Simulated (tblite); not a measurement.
## Polarizability calculation, with input and output: C3H7FGe

System: C3H7FGe.
Method: GFN2-xTB, R-SCC (tblite 0.8.0).

The geometry comes from this level: PBE0-D4/def2-TZVP.

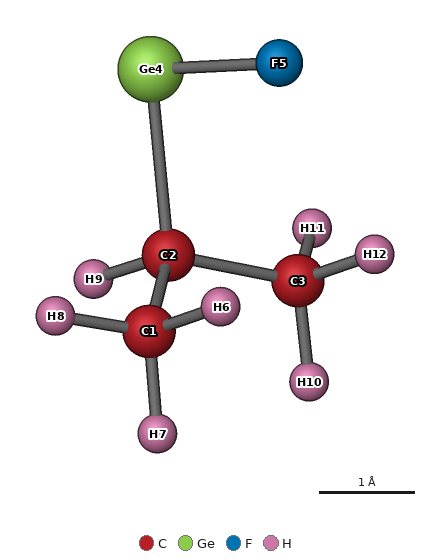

*The structure as given in the input (ball-and-stick view, seen at a tilt; atoms are numbered from 1 in the order of the input). Sticks mark near contacts.*

Bond lengths as drawn: C–C 1.52 to 1.53 Å, C–Ge 2.00 Å, C–H 1.09 to 1.10 Å and F–Ge 1.77 Å.

## Key numbers

```csv
quantity,value
outcome,converged
total energy,−16.710813 hartree
basis functions,32
largest force,1.121 eV/Å
HOMO,−9.80 eV
LUMO,−7.21 eV
dipole moment,2.56 D
hardware,"1 thread of Intel Xeon @ 2.50GHz (Skylake/Cascade Lake), 189 GiB of memory available, shared host"
wall time,1.3 s
peak memory,0.067 GiB
```

## Input (script.py)
```python
"""GFN2-xTB finite-field polarizability"""
import json
import numpy as np
from tblite.interface import Calculator
from tblite.library import ffi
from tblite.interface import symbols_to_numbers

symbols = list(map(str, np.loadtxt("start.xyz", skiprows=2, usecols=0, dtype=str, ndmin=1)))
numbers = np.array(symbols_to_numbers(symbols))
positions = np.loadtxt("start.xyz", skiprows=2, usecols=(1, 2, 3), ndmin=2) / 0.52917721

def dipole(field):
    calc = Calculator("GFN2-xTB", numbers, positions, charge=0, uhf=0)
    calc.set("verbosity", 0)
    calc.set("accuracy", 0.01)
    calc.add("electric-field", ffi.new("double[3]", list(field)))
    return calc.singlepoint()

F = 0.001  # field step, atomic units
result = dipole([0.0, 0.0, 0.0])
alpha = np.array([(dipole(F * v).get('dipole') - dipole(-F * v).get('dipole')) / (2 * F) for v in np.eye(3)])
print(f"E = {result.get('energy'):.8f} Eh")
print("polarizability tensor (bohr^3)")
for row in alpha:
    print("".join(f"{v:12.4f}" for v in row))
w = np.linalg.eigvalsh((alpha + alpha.T) / 2)
print("principal values", np.round(w, 3), " isotropic %.3f" % w.mean())
out = {k: np.asarray(result.get(k)).tolist() for k in ("energy", "gradient", "charges", "dipole", "orbital-energies", "orbital-occupations")}
out.update(symbols=symbols, positions=(positions * 0.529177210903).tolist(), alpha=alpha.tolist())
json.dump(out, open("results.json", "w"))
```

## File start.xyz
```
12

C     -0.752200     0.083100     1.096600
C      0.057100    -0.613800     0.008200
C      1.237000     0.235100    -0.453400
Ge    -1.124200    -1.032100    -1.553600
F     -1.532700     0.654000    -1.901800
H     -1.164300     1.027500     0.731600
H     -0.124400     0.310000     1.965700
H     -1.586600    -0.528000     1.456100
H      0.426400    -1.575100     0.387600
H      1.905400     0.463700     0.384400
H      1.841800    -0.265200    -1.217000
H      0.893800     1.185500    -0.870400
```

Run as:
```bash
python script.py
```

## The program's output
```
E = -16.71081327 Eh
polarizability tensor (bohr^3)
     49.5610      1.1838      2.0988
      1.1832     41.8597      0.8862
      2.0985      0.8867     50.7773
principal values [41.645 48.01  52.543]  isotropic 47.399
```

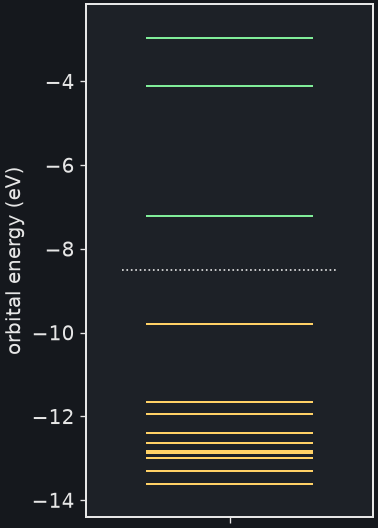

*Orbital energies near the frontier; the dotted line parts filled from empty levels, and levels within 0.02 eV of each other stand side by side.*

Highest filled −9.80 eV, lowest empty −7.21 eV, 2.59 eV apart.

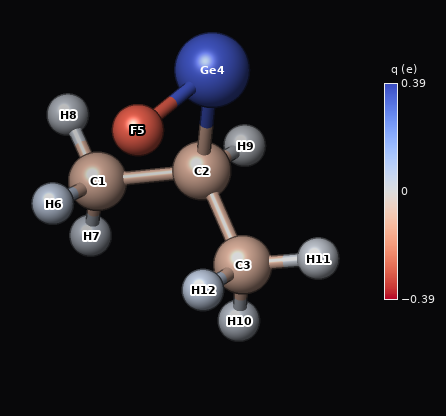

*Mulliken charges, as the colour of each atom (ball-and-stick view, seen at a tilt; atoms are numbered from 1 in the order of the input).*

By element: C −0.10, Ge +0.37, F −0.30 and H +0.02 to +0.05 e.
